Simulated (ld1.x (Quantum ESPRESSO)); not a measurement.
**A PAW potential for Cu, from input to tests**

Task: generate the file, and judge it by its errors in other configurations, its logarithmic derivatives, its ghosts and its cutoff.

Program: ld1.x (Quantum ESPRESSO) 7.5. Reference atom: PBE, scalar-relativistic, spherical and spin-unpolarised. All values are calculated.

### 1 The atom and the settings

The settings as typed:

```json
{"element": "copper (Cu, Z = 29)", "type": "PAW", "frozen core": "[Ne]", "valence charge": "19", "reference configuration": "3s2 3p6 3d10 4s1 4p0", "partial waves": "3s (bound): rcut 1.25, rcutus 1.35 bohr; 4s (bound): rcut 1.25, rcutus 1.35 bohr; 3p (bound): rcut 1.05, rcutus 1.10 bohr; 4p (bound, empty): rcut 1.05, rcutus 1.10 bohr; 3d (bound): rcut 1.30, rcutus 1.40 bohr; 3d channel at 0.05 Ry: rcut 1.30, rcutus 1.40 bohr", "local potential": "all-electron potential smoothed inside 1.25 bohr (lloc = -1)", "core correction": "not asked for", "augmentation charge": "BG, radius 0.90 bohr"}
```

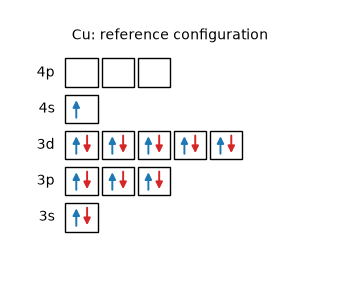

The outer shells as boxes. The arrows follow Hund's rule for the drawing; the calculation itself is spin-unpolarised.

An earlier all-electron run gives the scale for the radii.

All-electron outer shells of the reference configuration (PBE, scalar-relativistic, ld1.x):

| shell | level (eV) | outermost node (bohr) | outermost maximum (bohr) |
| --- | --- | --- | --- |
| 2s | -1062.47 | 0.07 | 0.20 |
| 2p | -916.98 | – | 0.16 |
| 3s | -114.70 | 0.29 | 0.61 |
| 3p | -72.14 | 0.26 | 0.62 |
| 3d | -5.04 | – | 0.60 |
| 4s | -4.61 | 0.89 | 2.27 |
| 4p | -0.70 | 0.97 | 3.65 |

### 2 The generation run

Cu.in

```
 &input
   title='Cu', zed=29., rel=1, dft='PBE', iswitch=3,
   config='[Ar] 3d10 4s1 4p0',
   nld=3, rlderiv=1.55, eminld=-10.0, emaxld=5.0, deld=0.04
 /
 &inputp
   pseudotype=3, lpaw=.true., tm=.true., lloc=-1, rcloc=1.25,
   nlcc=.false.,
   which_augfun='BG', rmatch_augfun=0.90,
   file_pseudopw='Cu.UPF', file_wfcaegen='ae.wfc', file_wfcncgen='nc.wfc', file_beta='beta', file_chi='chi', file_wfcusgen='us.wfc'
 /
6
3S  1  0   2.00   0.00  1.25  1.35  0.0
4S  2  0   1.00   0.00  1.25  1.35  0.0
3P  2  1   6.00   0.00  1.05  1.10  0.0
4P  3  1   0.00   0.00  1.05  1.10  0.0
3D  3  2  10.00   0.00  1.30  1.40  0.0
3D  3  2   0.00   0.05  1.30  1.40  0.0
 &test
   configts(1)='3s2 3p6 3d10 4s1 4p0'
 /
```

The run is started by

```
$ ld1.x < Cu.in > Cu.out
```

The output, Cu.out (without the banner and most projector matrices):

```text
     Program LD1 v.7.5
     --------------------------- All-electron run ----------------------------

     Cu
     scalar relativistic calculation

     atomic number is 29.00
     dft =PBE   lsd =0 sic =0 latt =0  beta=0.20 tr2=1.0E-14
     Exchange-correlation= PBE
                           (   1   4   3   4   0   0   0)
     mesh =1199 r(mesh) = 100.25372 a.u. xmin = -7.00 dx = 0.01250
     1 Ry =  13.60569312 eV, c = 137.03599908

     n l     nl                  e(Ry)          e(Ha)          e(eV)
     1 0     1S 1( 2.00)      -650.5489      -325.2745     -8851.1694
     2 0     2S 1( 2.00)       -78.0904       -39.0452     -1062.4738
     2 1     2P 1( 6.00)       -67.3965       -33.6983      -916.9763
     3 0     3S 1( 2.00)        -8.4305        -4.2153      -114.7030
     3 1     3P 1( 6.00)        -5.3024        -2.6512       -72.1430
     3 2     3D 1(10.00)        -0.3703        -0.1851        -5.0378
     4 0     4S 1( 1.00)        -0.3388        -0.1694        -4.6093
     4 1     4P 1( 0.00)        -0.0512        -0.0256        -0.6967

     final scf error:  5.3E-15 reached in  32 iterations

     Etot =   -3309.701531 Ry,   -1654.850765 Ha,  -45030.783357 eV

     Ekin =    3358.932341 Ry,    1679.466170 Ha,   45700.602648 eV
     Encl =   -7969.314771 Ry,   -3984.657386 Ha, -108428.051175 eV
     Eh   =    1435.751702 Ry,     717.875851 Ha,   19534.397054 eV
     Exc  =    -135.070802 Ry,     -67.535401 Ha,   -1837.731883 eV

     normalization and overlap integrals

     s(1S/1S) =  1.000000  <r> =   0.0521  <r2> =    0.0037  r(max) =   0.0341
     s(2S/2S) =  1.000000  <r> =   0.2352  <r2> =    0.0653  r(max) =   0.1960
     s(2P/2P) =  1.000000  <r> =   0.2064  <r2> =    0.0523  r(max) =   0.1585
     s(3S/3S) =  1.000000  <r> =   0.7119  <r2> =    0.5863  r(max) =   0.6112
     s(3P/3P) =  1.000000  <r> =   0.7494  <r2> =    0.6650  r(max) =   0.6189
     s(3D/3D) =  1.000000  <r> =   1.0474  <r2> =    1.5756  r(max) =   0.6036
     s(4S/4S) =  1.000000  <r> =   2.9362  <r2> =   10.2155  r(max) =   2.2710
     s(4P/4P) =  1.000000  <r> =   5.1791  <r2> =   33.4210  r(max) =   3.6517

     ------------------------ End of All-electron run ------------------------

     --------------------- Generating PAW atomic setup --------------------

      Generating local potential from pseudized AE potential:
      Matching radius rcloc =   1.2500

      Local pseudo, rcloc= 1.262 Estimated cut-off energy=    15.72 Ry

      Computing core charge for PAW:

       r > 0.33 : true rho core
       r < 0.33 : rho core = a sin(br)/r    a=  75.36  b=   7.97

      Integrated core pseudo-charge :   4.27
      Wfc-us  3S rcutus= 1.360  Estimated cut-off energy=    30.16 Ry
      Wfc-us  4S rcutus= 1.360  Estimated cut-off energy=    62.20 Ry
      Wfc-us  3P rcutus= 1.114  Estimated cut-off energy=    66.76 Ry
      Wfc-us  4P rcutus= 1.114  Estimated cut-off energy=   118.14 Ry
      Wfc-us  3D rcutus= 1.395  Estimated cut-off energy=    59.55 Ry
      Wfc-us  3D rcutus= 1.395  Estimated cut-off energy=    63.51 Ry

     Required augmentation: BG   radius:    0.900000
     Message from routine us2paw:
     WARNING: using Bloechl style augmentation functions is not a good idea, as analytical overlap are not implemented in pwscf: use BESSEL or GAUSS instead.
     Message from routine us2paw:
     WARNING: using Bloechl style augmentation functions is not a good idea, as analytical overlap are not implemented in pwscf: use BESSEL or GAUSS instead.
     Message from routine us2paw:
     WARNING: using Bloechl style augmentation functions is not a good idea, as analytical overlap are not implemented in pwscf: use BESSEL or GAUSS instead.
     Message from routine us2paw:
     WARNING: using Bloechl style augmentation functions is not a good idea, as analytical overlap are not implemented in pwscf: use BESSEL or GAUSS instead.
     [... 1 repeated line left out ...]
     WARNING: using Bloechl style augmentation functions is not a good idea, as analytical overlap are not implemented in pwscf: use BESSEL or GAUSS instead.
     [... 1 repeated line left out ...]
     WARNING: using Bloechl style augmentation functions is not a good idea, as analytical overlap are not implemented in pwscf: use BESSEL or GAUSS instead.
     [... 1 repeated line left out ...]
     WARNING: using Bloechl style augmentation functions is not a good idea, as analytical overlap are not implemented in pwscf: use BESSEL or GAUSS instead.
     [... 1 repeated line left out ...]
     WARNING: using Bloechl style augmentation functions is not a good idea, as analytical overlap are not implemented in pwscf: use BESSEL or GAUSS instead.
     [... 1 repeated line left out ...]
     WARNING: using Bloechl style augmentation functions is not a good idea, as analytical overlap are not implemented in pwscf: use BESSEL or GAUSS instead.
     [... 1 repeated line left out ...]
     WARNING: using Bloechl style augmentation functions is not a good idea, as analytical overlap are not implemented in pwscf: use BESSEL or GAUSS instead.
     [... 1 repeated line left out ...]
     WARNING: using Bloechl style augmentation functions is not a good idea, as analytical overlap are not implemented in pwscf: use BESSEL or GAUSS instead.
     [... 1 repeated line left out ...]
     WARNING: using Bloechl style augmentation functions is not a good idea, as analytical overlap are not implemented in pwscf: use BESSEL or GAUSS instead.
     [... 1 repeated line left out ...]
     WARNING: using Bloechl style augmentation functions is not a good idea, as analytical overlap are not implemented in pwscf: use BESSEL or GAUSS instead.
     [... 1 repeated line left out ...]
     WARNING: using Bloechl style augmentation functions is not a good idea, as analytical overlap are not implemented in pwscf: use BESSEL or GAUSS instead.
     [... 1 repeated line left out ...]
     WARNING: using Bloechl style augmentation functions is not a good idea, as analytical overlap are not implemented in pwscf: use BESSEL or GAUSS instead.
     [... 1 repeated line left out ...]
     WARNING: using Bloechl style augmentation functions is not a good idea, as analytical overlap are not implemented in pwscf: use BESSEL or GAUSS instead.
     [... 1 repeated line left out ...]
     WARNING: using Bloechl style augmentation functions is not a good idea, as analytical overlap are not implemented in pwscf: use BESSEL or GAUSS instead.
     [... 1 repeated line left out ...]
     WARNING: using Bloechl style augmentation functions is not a good idea, as analytical overlap are not implemented in pwscf: use BESSEL or GAUSS instead.
     [... 1 repeated line left out ...]
     WARNING: using Bloechl style augmentation functions is not a good idea, as analytical overlap are not implemented in pwscf: use BESSEL or GAUSS instead.
     [... 1 repeated line left out ...]
     WARNING: using Bloechl style augmentation functions is not a good idea, as analytical overlap are not implemented in pwscf: use BESSEL or GAUSS instead.
     [... 1 repeated line left out ...]
     WARNING: using Bloechl style augmentation functions is not a good idea, as analytical overlap are not implemented in pwscf: use BESSEL or GAUSS instead.
     [... 1 repeated line left out ...]
     WARNING: using Bloechl style augmentation functions is not a good idea, as analytical overlap are not implemented in pwscf: use BESSEL or GAUSS instead.
     [... 1 repeated line left out ...]
     WARNING: using Bloechl style augmentation functions is not a good idea, as analytical overlap are not implemented in pwscf: use BESSEL or GAUSS instead.
     [... 1 repeated line left out ...]
     WARNING: using Bloechl style augmentation functions is not a good idea, as analytical overlap are not implemented in pwscf: use BESSEL or GAUSS instead.
     [... 1 repeated line left out ...]
     WARNING: using Bloechl style augmentation functions is not a good idea, as analytical overlap are not implemented in pwscf: use BESSEL or GAUSS instead.
     [... 1 repeated line left out ...]
     WARNING: using Bloechl style augmentation functions is not a good idea, as analytical overlap are not implemented in pwscf: use BESSEL or GAUSS instead.
     [... 1 repeated line left out ...]
     WARNING: using Bloechl style augmentation functions is not a good idea, as analytical overlap are not implemented in pwscf: use BESSEL or GAUSS instead.
     Gaussians generated with zeta:    39.062500

     Estimated PAW energy = -486.614931 Ryd

     The PAW screened D coefficients
    -0.79091     2.33130     0.00000     0.00000     0.00000     0.00000
     2.33130     0.88878     0.00000     0.00000     0.00000     0.00000
     0.00000     0.00000    -4.22761    -0.41645     0.00000     0.00000
     0.00000     0.00000    -0.41645    -0.08655     0.00000     0.00000
     0.00000     0.00000     0.00000     0.00000    -1.68070    -0.93000
     0.00000     0.00000     0.00000     0.00000    -0.93000    -0.51062

     The PAW descreened D coefficients (US)
     6.51397    -6.95725     0.00000     0.00000     0.00000     0.00000
    -6.95725    -5.91689     0.00000     0.00000     0.00000     0.00000
     0.00000     0.00000     4.20426    -0.53542     0.00000     0.00000
     0.00000     0.00000    -0.53542    -0.24962     0.00000     0.00000
     0.00000     0.00000     0.00000     0.00000    20.05207    12.04425
     0.00000     0.00000     0.00000     0.00000    12.04425     7.23420

     ------------------- End of pseudopotential generation -------------------

     [... the all-electron block is printed once more ...]


     Computing logarithmic derivative in   1.55111
     Computing logarithmic derivative in   1.55111
     Computing the partial wave expansion
     R is outside the sphere for l=    0 j= 0.00
     R is outside the sphere for l=    0 j= 0.00
     R is outside the sphere for l=    1 j= 0.00
     R is outside the sphere for l=    1 j= 0.00
     R is outside the sphere for l=    2 j= 0.00
     R is outside the sphere for l=    2 j= 0.00

     ---------------------- Testing the pseudopotential ----------------------

     Cu
     scalar relativistic calculation

     atomic number is 29.00   valence charge is 19.00
     dft = SLA  PW   PBX  PBC   lsd =0 sic =0 latt =0  beta=0.20 tr2=1.0E-14
     mesh =1199 r(mesh) = 100.25372 xmin = -7.00 dx = 0.01250

     n l     nl             e AE (Ry)        e PS (Ry)    De AE-PS (Ry)
     1 0     3S   1( 2.00)       -8.43051       -8.43057        0.00005
     2 1     3P   1( 6.00)       -5.30241       -5.30247        0.00005
     3 2     3D   1(10.00)       -0.37027       -0.37032        0.00005
     2 0     4S   1( 1.00)       -0.33878       -0.33881        0.00003
     3 1     4P   1( 0.00)       -0.05121       -0.05124        0.00004

     eps = 5.6E-15  iter = 10

     Etot =   -3309.701531 Ry,   -1654.850765 Ha,  -45030.783357 eV
     Etotps =  -486.614948 Ry,    -243.307474 Ha,   -6620.733652 eV

     Ekin =     438.299701 Ry,     219.149850 Ha,    5963.371225 eV
     Encl =   -1143.121897 Ry,    -571.560948 Ha,  -15552.965730 eV
     Ehrt =     353.278076 Ry,     176.639038 Ha,    4806.593089 eV
     Ecxc =    -135.070828 Ry,     -67.535414 Ha,   -1837.732236 eV

     ---------------------- End of pseudopotential test ----------------------
```

Wall time 1.8 s (1 thread of Neoverse-V2, shared host). (Generation and the later configuration tests together.)

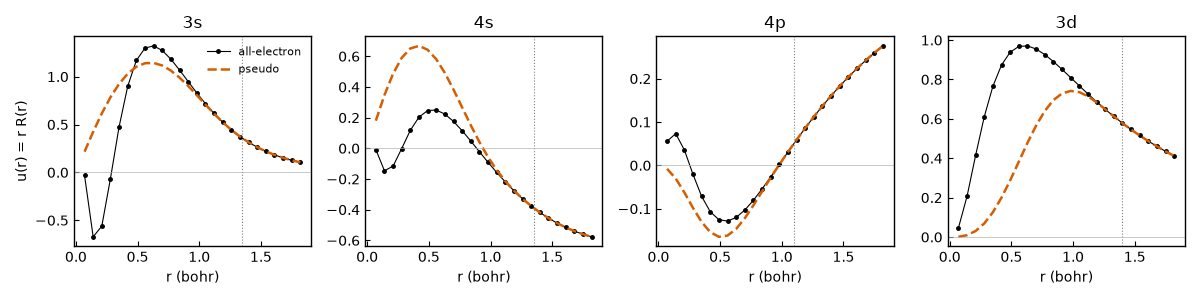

All-electron and pseudo partial waves (3s, 4s, 4p, 3d), with the matching radii dotted. The curves join 26 sampled radii, too few to resolve the innermost nodes.

(Part 1 of 2 ends here.)
